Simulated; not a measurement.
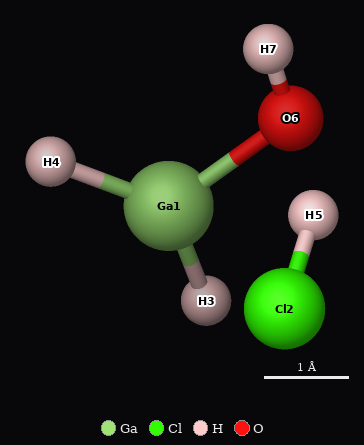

**Figure 1.** The structure as given in the input (ball-and-stick view, seen at a tilt; atoms are numbered from 1 in the order of the input). Sticks mark near contacts. Bond lengths as drawn: Cl–H 1.36 Å, Ga–H 1.56 to 1.57 Å, Ga–O 1.88 Å and H–O 0.97 Å.

## Molecular dynamics of GaH$_{4}$ClO (part 1 of 5)

- system: GaH$_{4}$ClO
- method: RKS BLYP/def2-TZVP

It belongs to a series of runs on one base structure; here: dynamics from the highest image of the converged band. Figures and captions count atoms from 1; the log counts them from 0 in places.

**Log**
```
Engine: dft, aarch64-unknown-linux-gnu
Functional definition: BLYP
  parameter beta = 0.0042
  parameter a = 0.04918
  parameter b = 0.132
  parameter c = 0.2533
  parameter d = 0.349
  exchange = b88_x(beta = beta)
  correlation = lyp_c(a = a, b = b, c = c, d = d)
951 factors; their error is unknown
mean field evaluation 1: about -67007.4787 eV, gradient 7.7e1 eV
mean field evaluation 2: about -66909.3169 eV, gradient 2.0e2 eV
mean field evaluation 4: about -67015.8179 eV, gradient 2.1e1 eV
mean field evaluation 8: about -67016.3056 eV, gradient 1.1e-1 eV
mean field evaluation 16: about -67016.2891 eV, gradient 3.3e-4 eV
mean field -67016.28905097 eV, -2462.8031973509 hartree, gradient 2.6e-5 eV, S^2 0.000000; 0 other end points of the search recorded, 0 dependent functions left out
the calculation of the forces begins
reference -67016.28939327 eV, -2462.8032099301 hartree; 30, 30 occupied and 110, 110 virtual orbitals, 951 factors
md step     0: t =     0.00 fs  T =   100.0 K  F+E_penalty+E_count = -67016.28905097 eV  E_kin = 0.064630 eV  conserved = -67016.22442097 eV  (29 SCF iters)
these checks for a lower state are left out or cut short: starts, cluster_reference, orbital_swaps, neighbouring_geometries, increment
951 factors; their error is unknown
mean field -67016.28818053 eV, -2462.8031653628 hartree, gradient 9.6e-6 eV, S^2 0.000000; 0 other end points of the search recorded, 0 dependent functions left out
the calculation of the forces begins
reference -67016.28852279 eV, -2462.8031779406 hartree; 30, 30 occupied and 110, 110 virtual orbitals, 951 factors
md step     1: t =     0.50 fs  T =    98.7 K  F+E_penalty+E_count = -67016.28818053 eV  E_kin = 0.063763 eV  conserved = -67016.22441762 eV  (31 SCF iters)
[... from here on the SCF iterations and repeated set-up lines of each step are left out, up to the last step ...]
md step     2: t =     1.00 fs  T =    94.6 K  F+E_penalty+E_count = -67016.28553630 eV  E_kin = 0.061139 eV  conserved = -67016.22439755 eV  (31 SCF iters)
md step     3: t =     1.50 fs  T =    88.3 K  F+E_penalty+E_count = -67016.28145329 eV  E_kin = 0.057089 eV  conserved = -67016.22436420 eV  (31 SCF iters)
md step     4: t =     2.00 fs  T =    80.7 K  F+E_penalty+E_count = -67016.27647320 eV  E_kin = 0.052150 eV  conserved = -67016.22432367 eV  (31 SCF iters)
md step     5: t =     2.50 fs  T =    72.7 K  F+E_penalty+E_count = -67016.27124666 eV  E_kin = 0.046963 eV  conserved = -67016.22428331 eV  (31 SCF iters)
md step     6: t =     3.00 fs  T =    65.2 K  F+E_penalty+E_count = -67016.26641736 eV  E_kin = 0.042167 eV  conserved = -67016.22425002 eV  (31 SCF iters)
md step     7: t =     3.50 fs  T =    59.2 K  F+E_penalty+E_count = -67016.26251435 eV  E_kin = 0.038286 eV  conserved = -67016.22422875 eV  (31 SCF iters)
md step     8: t =     4.00 fs  T =    55.2 K  F+E_penalty+E_count = -67016.25987523 eV  E_kin = 0.035654 eV  conserved = -67016.22422166 eV  (31 SCF iters)
md step     9: t =     4.50 fs  T =    53.2 K  F+E_penalty+E_count = -67016.25861361 eV  E_kin = 0.034386 eV  conserved = -67016.22422801 eV  (31 SCF iters)
md step    10: t =     5.00 fs  T =    53.2 K  F+E_penalty+E_count = -67016.25863119 eV  E_kin = 0.034386 eV  conserved = -67016.22424489 eV  (31 SCF iters)
md step    11: t =     5.50 fs  T =    54.8 K  F+E_penalty+E_count = -67016.25966188 eV  E_kin = 0.035393 eV  conserved = -67016.22426862 eV  (31 SCF iters)
md step    12: t =     6.00 fs  T =    57.3 K  F+E_penalty+E_count = -67016.26132829 eV  E_kin = 0.037033 eV  conserved = -67016.22429576 eV  (31 SCF iters)
md step    13: t =     6.50 fs  T =    60.1 K  F+E_penalty+E_count = -67016.26319463 eV  E_kin = 0.038871 eV  conserved = -67016.22432349 eV  (31 SCF iters)
md step    14: t =     7.00 fs  T =    62.6 K  F+E_penalty+E_count = -67016.26481106 eV  E_kin = 0.040462 eV  conserved = -67016.22434918 eV  (31 SCF iters)
md step    15: t =     7.50 fs  T =    64.0 K  F+E_penalty+E_count = -67016.26575629 eV  E_kin = 0.041386 eV  conserved = -67016.22436980 eV  (31 SCF iters)
md step    16: t =     8.00 fs  T =    63.9 K  F+E_penalty+E_count = -67016.26568684 eV  E_kin = 0.041305 eV  conserved = -67016.22438190 eV  (31 SCF iters)
md step    17: t =     8.50 fs  T =    61.9 K  F+E_penalty+E_count = -67016.26439310 eV  E_kin = 0.040011 eV  conserved = -67016.22438238 eV  (31 SCF iters)
md step    18: t =     9.00 fs  T =    58.0 K  F+E_penalty+E_count = -67016.26184895 eV  E_kin = 0.037479 eV  conserved = -67016.22436998 eV  (30 SCF iters)
md step    19: t =     9.50 fs  T =    52.4 K  F+E_penalty+E_count = -67016.25823423 eV  E_kin = 0.033888 eV  conserved = -67016.22434603 eV  (33 SCF iters)
md step    20: t =    10.00 fs  T =    45.8 K  F+E_penalty+E_count = -67016.25391557 eV  E_kin = 0.029601 eV  conserved = -67016.22431419 eV  (33 SCF iters)
md step    21: t =    10.50 fs  T =    38.8 K  F+E_penalty+E_count = -67016.24938590 eV  E_kin = 0.025106 eV  conserved = -67016.22428028 eV  (33 SCF iters)
md step    22: t =    11.00 fs  T =    32.4 K  F+E_penalty+E_count = -67016.24517532 eV  E_kin = 0.020925 eV  conserved = -67016.22425005 eV  (33 SCF iters)
md step    23: t =    11.50 fs  T =    27.1 K  F+E_penalty+E_count = -67016.24175931 eV  E_kin = 0.017531 eV  conserved = -67016.22422804 eV  (33 SCF iters)
md step    24: t =    12.00 fs  T =    23.6 K  F+E_penalty+E_count = -67016.23948651 eV  E_kin = 0.015270 eV  conserved = -67016.22421642 eV  (33 SCF iters)
md step    25: t =    12.50 fs  T =    22.2 K  F+E_penalty+E_count = -67016.23854246 eV  E_kin = 0.014328 eV  conserved = -67016.22421494 eV  (33 SCF iters)
md step    26: t =    13.00 fs  T =    22.8 K  F+E_penalty+E_count = -67016.23895223 eV  E_kin = 0.014731 eV  conserved = -67016.22422145 eV  (32 SCF iters)
md step    27: t =    13.50 fs  T =    25.3 K  F+E_penalty+E_count = -67016.24061332 eV  E_kin = 0.016380 eV  conserved = -67016.22423309 eV  (31 SCF iters)
md step    28: t =    14.00 fs  T =    29.5 K  F+E_penalty+E_count = -67016.24334016 eV  E_kin = 0.019093 eV  conserved = -67016.22424759 eV  (33 SCF iters)
md step    29: t =    14.50 fs  T =    35.0 K  F+E_penalty+E_count = -67016.24689982 eV  E_kin = 0.022636 eV  conserved = -67016.22426420 eV  (31 SCF iters)
md step    30: t =    15.00 fs  T =    41.4 K  F+E_penalty+E_count = -67016.25102454 eV  E_kin = 0.026741 eV  conserved = -67016.22428373 eV  (32 SCF iters)
md step    31: t =    15.50 fs  T =    48.1 K  F+E_penalty+E_count = -67016.25540171 eV  E_kin = 0.031094 eV  conserved = -67016.22430738 eV  (32 SCF iters)
md step    32: t =    16.00 fs  T =    54.7 K  F+E_penalty+E_count = -67016.25965795 eV  E_kin = 0.035323 eV  conserved = -67016.22433508 eV  (32 SCF iters)
md step    33: t =    16.50 fs  T =    60.3 K  F+E_penalty+E_count = -67016.26336275 eV  E_kin = 0.038999 eV  conserved = -67016.22436423 eV  (32 SCF iters)
md step    34: t =    17.00 fs  T =    64.5 K  F+E_penalty+E_count = -67016.26607063 eV  E_kin = 0.041681 eV  conserved = -67016.22438962 eV  (32 SCF iters)
md step    35: t =    17.50 fs  T =    66.5 K  F+E_penalty+E_count = -67016.26740211 eV  E_kin = 0.042997 eV  conserved = -67016.22440493 eV  (30 SCF iters)
md step    36: t =    18.00 fs  T =    66.1 K  F+E_penalty+E_count = -67016.26714093 eV  E_kin = 0.042736 eV  conserved = -67016.22440474 eV  (31 SCF iters)
md step    37: t =    18.50 fs  T =    63.3 K  F+E_penalty+E_count = -67016.26531375 eV  E_kin = 0.040926 eV  conserved = -67016.22438740 eV  (30 SCF iters)
md step    38: t =    19.00 fs  T =    58.6 K  F+E_penalty+E_count = -67016.26221784 eV  E_kin = 0.037863 eV  conserved = -67016.22435495 eV  (31 SCF iters)
md step    39: t =    19.50 fs  T =    52.7 K  F+E_penalty+E_count = -67016.25838491 eV  E_kin = 0.034071 eV  conserved = -67016.22431342 eV  (31 SCF iters)
md step    40: t =    20.00 fs  T =    46.7 K  F+E_penalty+E_count = -67016.25448436 eV  E_kin = 0.030213 eV  conserved = -67016.22427115 eV  (31 SCF iters)
md step    41: t =    20.50 fs  T =    41.7 K  F+E_penalty+E_count = -67016.25119087 eV  E_kin = 0.026954 eV  conserved = -67016.22423684 eV  (31 SCF iters)
md step    42: t =    21.00 fs  T =    38.4 K  F+E_penalty+E_count = -67016.24904946 eV  E_kin = 0.024832 eV  conserved = -67016.22421708 eV  (31 SCF iters)
md step    43: t =    21.50 fs  T =    37.4 K  F+E_penalty+E_count = -67016.24837264 eV  E_kin = 0.024158 eV  conserved = -67016.22421495 eV  (31 SCF iters)
md step    44: t =    22.00 fs  T =    38.6 K  F+E_penalty+E_count = -67016.24919408 eV  E_kin = 0.024965 eV  conserved = -67016.22422921 eV  (31 SCF iters)
md step    45: t =    22.50 fs  T =    41.8 K  F+E_penalty+E_count = -67016.25128760 eV  E_kin = 0.027032 eV  conserved = -67016.22425526 eV  (31 SCF iters)
md step    46: t =    23.00 fs  T =    46.3 K  F+E_penalty+E_count = -67016.25423934 eV  E_kin = 0.029953 eV  conserved = -67016.22428682 eV  (31 SCF iters)
md step    47: t =    23.50 fs  T =    51.4 K  F+E_penalty+E_count = -67016.25754626 eV  E_kin = 0.033228 eV  conserved = -67016.22431781 eV  (31 SCF iters)
md step    48: t =    24.00 fs  T =    56.3 K  F+E_penalty+E_count = -67016.26070923 eV  E_kin = 0.036365 eV  conserved = -67016.22434419 eV  (31 SCF iters)
md step    49: t =    24.50 fs  T =    60.2 K  F+E_penalty+E_count = -67016.26329705 eV  E_kin = 0.038933 eV  conserved = -67016.22436409 eV  (31 SCF iters)
md step    50: t =    25.00 fs  T =    62.8 K  F+E_penalty+E_count = -67016.26497700 eV  E_kin = 0.040600 eV  conserved = -67016.22437707 eV  (31 SCF iters)
md step    51: t =    25.50 fs  T =    63.7 K  F+E_penalty+E_count = -67016.26552448 eV  E_kin = 0.041142 eV  conserved = -67016.22438288 eV  (31 SCF iters)
md step    52: t =    26.00 fs  T =    62.6 K  F+E_penalty+E_count = -67016.26483001 eV  E_kin = 0.040449 eV  conserved = -67016.22438069 eV  (31 SCF iters)
md step    53: t =    26.50 fs  T =    59.6 K  F+E_penalty+E_count = -67016.26291375 eV  E_kin = 0.038545 eV  conserved = -67016.22436923 eV  (31 SCF iters)
md step    54: t =    27.00 fs  T =    55.1 K  F+E_penalty+E_count = -67016.25994341 eV  E_kin = 0.035595 eV  conserved = -67016.22434839 eV  (31 SCF iters)
md step    55: t =    27.50 fs  T =    49.4 K  F+E_penalty+E_count = -67016.25623760 eV  E_kin = 0.031918 eV  conserved = -67016.22431971 eV  (32 SCF iters)
md step    56: t =    28.00 fs  T =    43.3 K  F+E_penalty+E_count = -67016.25224132 eV  E_kin = 0.027954 eV  conserved = -67016.22428688 eV  (32 SCF iters)
md step    57: t =    28.50 fs  T =    37.5 K  F+E_penalty+E_count = -67016.24846847 eV  E_kin = 0.024214 eV  conserved = -67016.22425488 eV  (30 SCF iters)
md step    58: t =    29.00 fs  T =    32.8 K  F+E_penalty+E_count = -67016.24542223 eV  E_kin = 0.021193 eV  conserved = -67016.22422890 eV  (32 SCF iters)
md step    59: t =    29.50 fs  T =    29.9 K  F+E_penalty+E_count = -67016.24351252 eV  E_kin = 0.019300 eV  conserved = -67016.22421300 eV  (32 SCF iters)
md step    60: t =    30.00 fs  T =    29.1 K  F+E_penalty+E_count = -67016.24299185 eV  E_kin = 0.018783 eV  conserved = -67016.22420896 eV  (32 SCF iters)
md step    61: t =    30.50 fs  T =    30.5 K  F+E_penalty+E_count = -67016.24392547 eV  E_kin = 0.019709 eV  conserved = -67016.22421624 eV  (32 SCF iters)
md step    62: t =    31.00 fs  T =    34.0 K  F+E_penalty+E_count = -67016.24619984 eV  E_kin = 0.021968 eV  conserved = -67016.22423215 eV  (32 SCF iters)
md step    63: t =    31.50 fs  T =    39.2 K  F+E_penalty+E_count = -67016.24956348 eV  E_kin = 0.025310 eV  conserved = -67016.22425317 eV  (32 SCF iters)
md step    64: t =    32.00 fs  T =    45.5 K  F+E_penalty+E_count = -67016.25368298 eV  E_kin = 0.029407 eV  conserved = -67016.22427609 eV  (32 SCF iters)
md step    65: t =    32.50 fs  T =    52.4 K  F+E_penalty+E_count = -67016.25819444 eV  E_kin = 0.033896 eV  conserved = -67016.22429893 eV  (32 SCF iters)
md step    66: t =    33.00 fs  T =    59.4 K  F+E_penalty+E_count = -67016.26273503 eV  E_kin = 0.038414 eV  conserved = -67016.22432131 eV  (31 SCF iters)
md step    67: t =    33.50 fs  T =    65.9 K  F+E_penalty+E_count = -67016.26695067 eV  E_kin = 0.042607 eV  conserved = -67016.22434367 eV  (31 SCF iters)
md step    68: t =    34.00 fs  T =    71.4 K  F+E_penalty+E_count = -67016.27049231 eV  E_kin = 0.046127 eV  conserved = -67016.22436571 eV  (31 SCF iters)
md step    69: t =    34.50 fs  T =    75.3 K  F+E_penalty+E_count = -67016.27302282 eV  E_kin = 0.048638 eV  conserved = -67016.22438520 eV  (31 SCF iters)
md step    70: t =    35.00 fs  T =    77.1 K  F+E_penalty+E_count = -67016.27425264 eV  E_kin = 0.049855 eV  conserved = -67016.22439783 eV  (31 SCF iters)
md step    71: t =    35.50 fs  T =    76.8 K  F+E_penalty+E_count = -67016.27400586 eV  E_kin = 0.049607 eV  conserved = -67016.22439860 eV  (31 SCF iters)
md step    72: t =    36.00 fs  T =    74.1 K  F+E_penalty+E_count = -67016.27229602 eV  E_kin = 0.047912 eV  conserved = -67016.22438399 eV  (31 SCF iters)
md step    73: t =    36.50 fs  T =    69.7 K  F+E_penalty+E_count = -67016.26937764 eV  E_kin = 0.045024 eV  conserved = -67016.22435389 eV  (31 SCF iters)
md step    74: t =    37.00 fs  T =    64.1 K  F+E_penalty+E_count = -67016.26574305 eV  E_kin = 0.041430 eV  conserved = -67016.22431309 eV  (31 SCF iters)
md step    75: t =    37.50 fs  T =    58.5 K  F+E_penalty+E_count = -67016.26204940 eV  E_kin = 0.037780 eV  conserved = -67016.22426954 eV  (31 SCF iters)
md step    76: t =    38.00 fs  T =    53.8 K  F+E_penalty+E_count = -67016.25899110 eV  E_kin = 0.034758 eV  conserved = -67016.22423293 eV  (31 SCF iters)
md step    77: t =    38.50 fs  T =    51.0 K  F+E_penalty+E_count = -67016.25714834 eV  E_kin = 0.032937 eV  conserved = -67016.22421180 eV  (30 SCF iters)
md step    78: t =    39.00 fs  T =    50.5 K  F+E_penalty+E_count = -67016.25685537 eV  E_kin = 0.032644 eV  conserved = -67016.22421096 eV  (30 SCF iters)
md step    79: t =    39.50 fs  T =    52.4 K  F+E_penalty+E_count = -67016.25812637 eV  E_kin = 0.033897 eV  conserved = -67016.22422979 eV  (31 SCF iters)
md step    80: t =    40.00 fs  T =    56.3 K  F+E_penalty+E_count = -67016.26066153 eV  E_kin = 0.036398 eV  conserved = -67016.22426329 eV  (31 SCF iters)
md step    81: t =    40.50 fs  T =    61.3 K  F+E_penalty+E_count = -67016.26392737 eV  E_kin = 0.039624 eV  conserved = -67016.22430311 eV  (31 SCF iters)
md step    82: t =    41.00 fs  T =    66.4 K  F+E_penalty+E_count = -67016.26728697 eV  E_kin = 0.042947 eV  conserved = -67016.22434038 eV  (31 SCF iters)
md step    83: t =    41.50 fs  T =    70.8 K  F+E_penalty+E_count = -67016.27013813 eV  E_kin = 0.045770 eV  conserved = -67016.22436840 eV  (31 SCF iters)
md step    84: t =    42.00 fs  T =    73.7 K  F+E_penalty+E_count = -67016.27201872 eV  E_kin = 0.047635 eV  conserved = -67016.22438417 eV  (31 SCF iters)
md step    85: t =    42.50 fs  T =    74.7 K  F+E_penalty+E_count = -67016.27265559 eV  E_kin = 0.048267 eV  conserved = -67016.22438836 eV  (31 SCF iters)
md step    86: t =    43.00 fs  T =    73.6 K  F+E_penalty+E_count = -67016.27195782 eV  E_kin = 0.047574 eV  conserved = -67016.22438366 eV  (31 SCF iters)
md step    87: t =    43.50 fs  T =    70.6 K  F+E_penalty+E_count = -67016.26997771 eV  E_kin = 0.045605 eV  conserved = -67016.22437284 eV  (31 SCF iters)
md step    88: t =    44.00 fs  T =    65.8 K  F+E_penalty+E_count = -67016.26686996 eV  E_kin = 0.042513 eV  conserved = -67016.22435737 eV  (31 SCF iters)
md step    89: t =    44.50 fs  T =    59.6 K  F+E_penalty+E_count = -67016.26286917 eV  E_kin = 0.038532 eV  conserved = -67016.22433742 eV  (31 SCF iters)
md step    90: t =    45.00 fs  T =    52.6 K  F+E_penalty+E_count = -67016.25828584 eV  E_kin = 0.033973 eV  conserved = -67016.22431304 eV  (31 SCF iters)
md step    91: t =    45.50 fs  T =    45.2 K  F+E_penalty+E_count = -67016.25350452 eV  E_kin = 0.029219 eV  conserved = -67016.22428528 eV  (31 SCF iters)
md step    92: t =    46.00 fs  T =    38.2 K  F+E_penalty+E_count = -67016.24896504 eV  E_kin = 0.024708 eV  conserved = -67016.22425685 eV  (32 SCF iters)
md step    93: t =    46.50 fs  T =    32.3 K  F+E_penalty+E_count = -67016.24511750 eV  E_kin = 0.020886 eV  conserved = -67016.22423188 eV  (32 SCF iters)
md step    94: t =    47.00 fs  T =    28.1 K  F+E_penalty+E_count = -67016.24235658 eV  E_kin = 0.018142 eV  conserved = -67016.22421487 eV  (30 SCF iters)
md step    95: t =    47.50 fs  T =    25.9 K  F+E_penalty+E_count = -67016.24095251 eV  E_kin = 0.016744 eV  conserved = -67016.22420887 eV  (32 SCF iters)
md step    96: t =    48.00 fs  T =    26.0 K  F+E_penalty+E_count = -67016.24100066 eV  E_kin = 0.016786 eV  conserved = -67016.22421497 eV  (32 SCF iters)
md step    97: t =    48.50 fs  T =    28.1 K  F+E_penalty+E_count = -67016.24240453 eV  E_kin = 0.018173 eV  conserved = -67016.22423179 eV  (30 SCF iters)
md step    98: t =    49.00 fs  T =    31.9 K  F+E_penalty+E_count = -67016.24489790 eV  E_kin = 0.020642 eV  conserved = -67016.22425589 eV  (32 SCF iters)
md step    99: t =    49.50 fs  T =    36.9 K  F+E_penalty+E_count = -67016.24809960 eV  E_kin = 0.023817 eV  conserved = -67016.22428284 eV  (32 SCF iters)
md step   100: t =    50.00 fs  T =    42.2 K  F+E_penalty+E_count = -67016.25158383 eV  E_kin = 0.027275 eV  conserved = -67016.22430865 eV  (32 SCF iters)
md step   101: t =    50.50 fs  T =    47.4 K  F+E_penalty+E_count = -67016.25494456 eV  E_kin = 0.030614 eV  conserved = -67016.22433088 eV  (32 SCF iters)
md step   102: t =    51.00 fs  T =    51.8 K  F+E_penalty+E_count = -67016.25783643 eV  E_kin = 0.033488 eV  conserved = -67016.22434858 eV  (32 SCF iters)
md step   103: t =    51.50 fs  T =    55.1 K  F+E_penalty+E_count = -67016.25998829 eV  E_kin = 0.035626 eV  conserved = -67016.22436212 eV  (32 SCF iters)
md step   104: t =    52.00 fs  T =    57.0 K  F+E_penalty+E_count = -67016.26119881 eV  E_kin = 0.036827 eV  conserved = -67016.22437162 eV  (32 SCF iters)
md step   105: t =    52.50 fs  T =    57.2 K  F+E_penalty+E_count = -67016.26133570 eV  E_kin = 0.036960 eV  conserved = -67016.22437573 eV  (32 SCF iters)
md step   106: t =    53.00 fs  T =    55.7 K  F+E_penalty+E_count = -67016.26035587 eV  E_kin = 0.035984 eV  conserved = -67016.22437168 eV  (32 SCF iters)
md step   107: t =    53.50 fs  T =    52.6 K  F+E_penalty+E_count = -67016.25834635 eV  E_kin = 0.033990 eV  conserved = -67016.22435663 eV  (32 SCF iters)
md step   108: t =    54.00 fs  T =    48.3 K  F+E_penalty+E_count = -67016.25556557 eV  E_kin = 0.031236 eV  conserved = -67016.22432975 eV  (32 SCF iters)
md step   109: t =    54.50 fs  T =    43.6 K  F+E_penalty+E_count = -67016.25245336 eV  E_kin = 0.028159 eV  conserved = -67016.22429386 eV  (32 SCF iters)
md step   110: t =    55.00 fs  T =    39.2 K  F+E_penalty+E_count = -67016.24958569 eV  E_kin = 0.025330 eV  conserved = -67016.22425546 eV  (31 SCF iters)
md step   111: t =    55.50 fs  T =    36.1 K  F+E_penalty+E_count = -67016.24757242 eV  E_kin = 0.023349 eV  conserved = -67016.22422334 eV  (32 SCF iters)
md step   112: t =    56.00 fs  T =    35.1 K  F+E_penalty+E_count = -67016.24692145 eV  E_kin = 0.022716 eV  conserved = -67016.22420575 eV  (32 SCF iters)
md step   113: t =    56.50 fs  T =    36.7 K  F+E_penalty+E_count = -67016.24791040 eV  E_kin = 0.023703 eV  conserved = -67016.22420782 eV  (32 SCF iters)
md step   114: t =    57.00 fs  T =    40.7 K  F+E_penalty+E_count = -67016.25050670 eV  E_kin = 0.026277 eV  conserved = -67016.22422981 eV  (32 SCF iters)
md step   115: t =    57.50 fs  T =    46.6 K  F+E_penalty+E_count = -67016.25436307 eV  E_kin = 0.030096 eV  conserved = -67016.22426693 eV  (32 SCF iters)
md step   116: t =    58.00 fs  T =    53.5 K  F+E_penalty+E_count = -67016.25889144 eV  E_kin = 0.034581 eV  conserved = -67016.22431077 eV  (30 SCF iters)
md step   117: t =    58.50 fs  T =    60.4 K  F+E_penalty+E_count = -67016.26339377 eV  E_kin = 0.039042 eV  conserved = -67016.22435174 eV  (31 SCF iters)
md step   118: t =    59.00 fs  T =    66.3 K  F+E_penalty+E_count = -67016.26721157 eV  E_kin = 0.042830 eV  conserved = -67016.22438190 eV  (31 SCF iters)
md step   119: t =    59.50 fs  T =    70.3 K  F+E_penalty+E_count = -67016.26985119 eV  E_kin = 0.045454 eV  conserved = -67016.22439689 eV  (31 SCF iters)
```

Cost: the BLYP/def2-TZVP dynamics run behind this (7 atoms in its input) needed 5.8 min of wall time on 4 threads of Arm Neoverse N1, with a peak memory of 0.19 GiB. Command: `dft run input.yaml --threads 4 --pin off --max-ram 5120MiB --backend cpu --events-out ev --progress --plain --runs-dir out`. The host was shared, and the program was a development build.
